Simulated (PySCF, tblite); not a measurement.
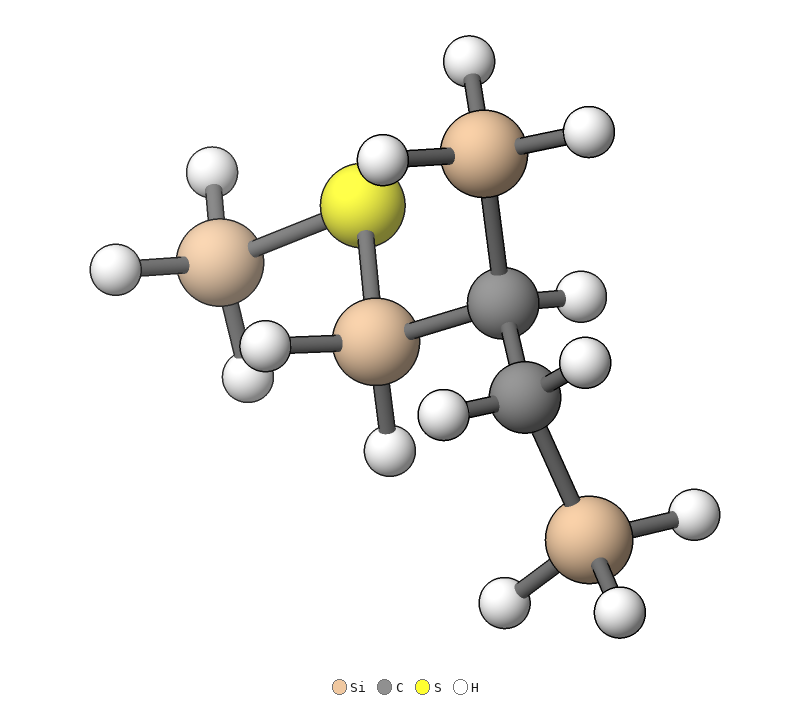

The picture shows a molecular structure as a ball-and-stick model.

The computed structure is the end point of a GFN2-xTB optimisation. A GFN2-xTB frequency run at this geometry shows a minimum.

Describe the molecule.

The molecule is C2H14SSi4. As SMILES it reads `[SiH3]C[C@H]([SiH3])[SiH2]S[SiH3]`. It has no ring. Among its groups: Si–H bond. This geometry has C1 symmetry. Coordination: 4 Si tetrahedral; 2 C tetrahedral; 1 S bent.

More results for the same structure follow; atom numbers are the same in all pictures, views and colours differ.

Geometry

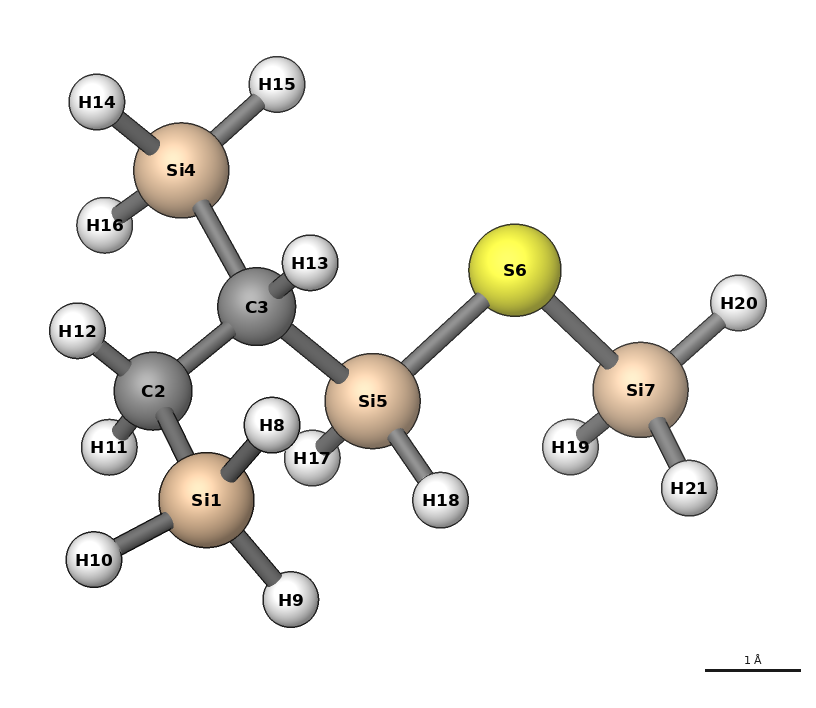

Numbered structure. A GFN2-xTB frequency run at this geometry shows a minimum.

What are the angles Si1–C2–C3, C2–Si1–H10, C2–C3–Si5, C2–C3–H13, C3–C2–H12, C3–Si5–S6, C3–Si5–H17, Si4–C3–H13, S6–Si5–H17, S6–Si7–H19, S6–Si7–H20, S6–Si7–H21?

| angle | degrees |
| --- | --- |
| Si1–C2–C3 | 115.6 |
| C2–Si1–H10 | 108.4 |
| C2–C3–Si5 | 111.8 |
| C2–C3–H13 | 108.4 |
| C3–C2–H12 | 108.9 |
| C3–Si5–S6 | 106.9 |
| C3–Si5–H17 | 112.2 |
| Si4–C3–H13 | 106.5 |
| S6–Si5–H17 | 107.9 |
| S6–Si7–H19 | 108.7 |
| S6–Si7–H20 | 103.1 |
| S6–Si7–H21 | 108.8 |

Dipole moment

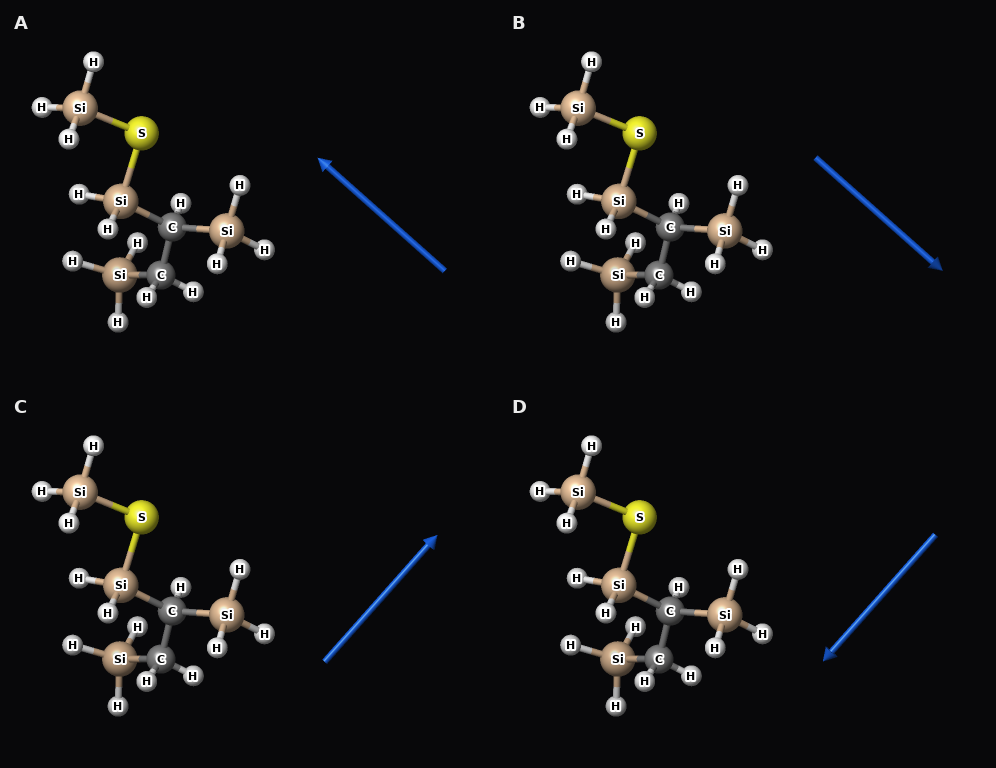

The same molecule four times, each with an arrow. A GFN2-xTB frequency run at this geometry shows a minimum. Method: PBE0/pcSseg-1, gas phase (PySCF 2.14.0).

> Which arrow points along the dipole moment, from the negative to the positive end?

D. The dipole moment is 1.23 D.

Quadrupole coupling

A GFN2-xTB frequency run at this geometry shows a minimum. Electric field gradients from the ground-state density, PBE0/pcSseg-1 (PySCF 2.14.0), non-relativistic apart from any core potentials.

Give the largest field-gradient component, the quadrupole coupling constant and the asymmetry for 33S at S6 (Q = −67.81 mb), 2H at H8 (Q = 2.86 mb), 2H at H9 (Q = 2.86 mb), 2H at H10 (Q = 2.86 mb), 2H at H11 (Q = 2.86 mb).

```
atom  V_zz (a.u.)  e²qQ/h (MHz)     η
  S6       −1.651          26.3  0.66
  H8        0.163         0.109  0.02
  H9        0.163         0.109  0.02
 H10        0.162         0.109  0.01
 H11        0.307         0.207  0.04
```

NMR shielding

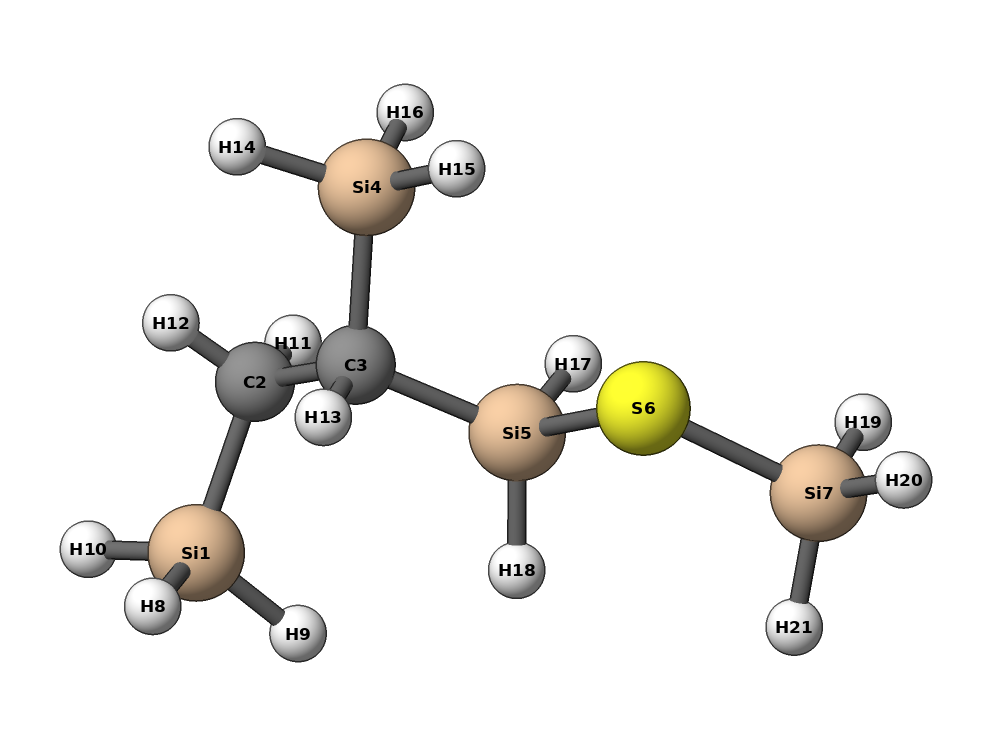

A GFN2-xTB frequency run at this geometry shows a minimum. Level of theory: GIAO PBE0/pcSseg-1 NMR shielding, non-relativistic, gas phase (PySCF 2.14.0). Principal shieldings σ11 ≤ σ22 ≤ σ33, span Ω = σ33 − σ11, skew κ = 3(σiso − σ22)/Ω.

> Which C atom has the most anisotropic shielding?

C3, with a span of 35 ppm.

Give the shielding tensors of the C atoms.

```json
{"atom": "C2", "σ11": "167.2", "σ22": "174.3", "σ33": "196.1", "σiso": "179.2", "Ω": "28.9", "κ": "0.51"}
{"atom": "C3", "σ11": "165.6", "σ22": "180.0", "σ33": "201.1", "σiso": "182.2", "Ω": "35.5", "κ": "0.19"}
```

Shieldings and span in ppm.

Charges

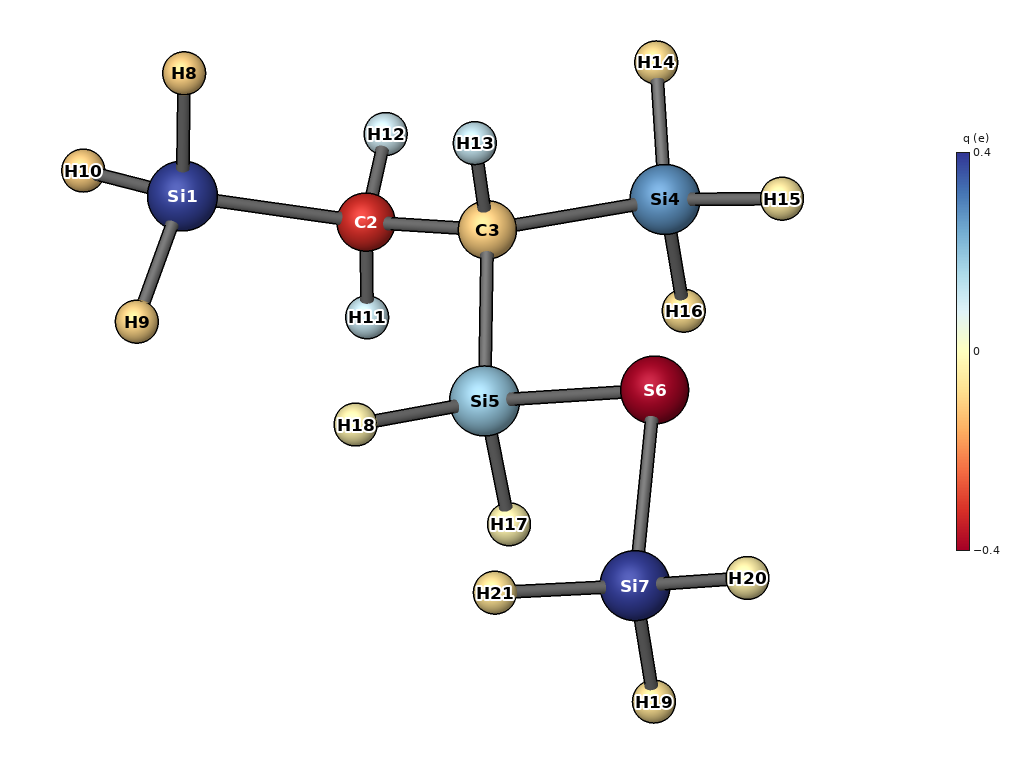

Atoms are coloured by their ESP-fitted charges. A GFN2-xTB frequency run at this geometry shows a minimum. Method: PBE0/pcSseg-1, gas phase (PySCF 2.14.0).

> Which atom carries the highest charge (most positive or least negative)?

Si7 (0.39 e).

> And the lowest?

S6 (−0.39 e).

Give the ESP-fitted charges atom by atom.

```json
{"atom": "Si1", "value (e)": "0.38"}
{"atom": "C2", "value (e)": "−0.32"}
{"atom": "C3", "value (e)": "−0.11"}
{"atom": "Si4", "value (e)": "0.27"}
{"atom": "Si5", "value (e)": "0.19"}
{"atom": "S6", "value (e)": "−0.39"}
{"atom": "Si7", "value (e)": "0.39"}
{"atom": "H8", "value (e)": "−0.10"}
{"atom": "H9", "value (e)": "−0.10"}
{"atom": "H10", "value (e)": "−0.10"}
{"atom": "H11", "value (e)": "0.12"}
{"atom": "H12", "value (e)": "0.10"}
{"atom": "H13", "value (e)": "0.12"}
{"atom": "H14", "value (e)": "−0.08"}
{"atom": "H15", "value (e)": "−0.05"}
{"atom": "H16", "value (e)": "−0.08"}
{"atom": "H17", "value (e)": "−0.03"}
{"atom": "H18", "value (e)": "−0.03"}
{"atom": "H19", "value (e)": "−0.07"}
{"atom": "H20", "value (e)": "−0.04"}
{"atom": "H21", "value (e)": "−0.07"}
```

The geometry is semi-empirical. Around Si such bond lengths and angles can be off by a tenth of an ångström or more and by several degrees, and values that hang on the shape move with them.

Wall-clock, with 21 atoms in the input: PBE0/pcSseg-1 NMR shielding in PySCF, 58 s, on one thread of Arm Neoverse V2. Time covers all that its run computed. The hosts were shared with other jobs, which can slow a run.
